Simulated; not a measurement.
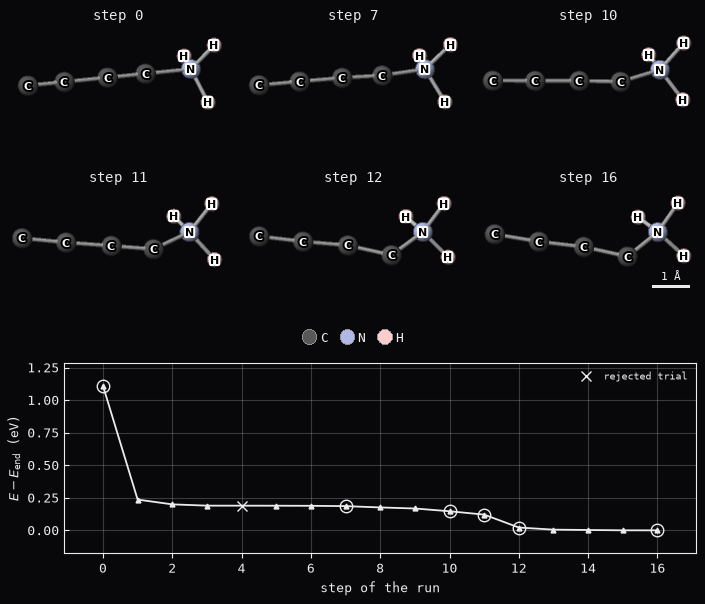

Frames of a relaxation of C4H3N, marked on the history of the run. The picture is a ball-and-stick view, seen at a tilt.



Theory: RKS PBE-D4/def2-SVP.

The input:
```yaml
crystal:
  periodic: [false, false, false]
  atoms:
    - {symbol: C, position_ang: [1.279559, 1.998606, -2.778819]}
    - {symbol: C, position_ang: [-0.025783, -0.039486, 0.055119]}
    - {symbol: C, position_ang: [0.395977, 0.619666, -0.861116]}
    - {symbol: C, position_ang: [0.874703, 1.366947, -1.900276]}
    - {symbol: N, position_ang: [-0.530351, -0.828730, 1.152093]}
    - {symbol: H, position_ang: [-0.461271, -0.310881, 2.028141]}
    - {symbol: H, position_ang: [0.003187, -1.692827, 1.247341]}
    - {symbol: H, position_ang: [-1.509211, -1.071344, 0.999212]}
basis:
  gaussian: {orbitals: def2-SVP}
hamiltonian: {xc: pbe, dispersion: d4}
relax: {f_tol: 0.03, max_steps: 250}
```

Command:
```bash
dft run in.yaml --threads 2 --pin off --events-out ev --progress --plain --max-ram 4352MiB
```

What happens along the run?

Answer. The atom that moves furthest after the best rigid fit is C2 (0.72 Å). Largest moves by element: C 0.72 Å, H 0.47 Å, N 0.11 Å. Some distances before and after: C1–C4 1.155 → 1.288 Å, C2–C3 1.205 → 1.278 Å, C3–C4 1.367 → 1.330 Å, N5–H7 1.020 → 1.047 Å. Bond angles that change, for instance: C3–C2–N5 180.0° → 130.2°, C2–C3–C4 180.0° → 173.1°, C2–N5–H7 110.6° → 114.5°. Over 15 accepted moves (16 points after the start) the energy falls by 1.110 eV. The largest force component goes from 11 to 0.024 eV/Å. The line search rejected the trial step at point 4 of the run, counted from 0. The forces were under the threshold at step 5 (counted from 0), but the run went on from there. From step 0 to 7: C1 moves most (0.12 Å), energy −0.924 eV. From step 7 to 10: C2 moves most (0.22 Å), energy −0.039 eV. From step 10 to 11: C2 moves most (0.19 Å), energy −0.026 eV. From step 11 to 12: C2 moves most (0.20 Å), energy −0.099 eV. From step 12 to 16: H7 moves most (0.09 Å), energy −0.022 eV.

Run time: the run behind this (8 atoms in its input) took 27 s of wall time on 2 threads of Intel Xeon Platinum 8259CL. The host was shared with other jobs. The program was a development build.
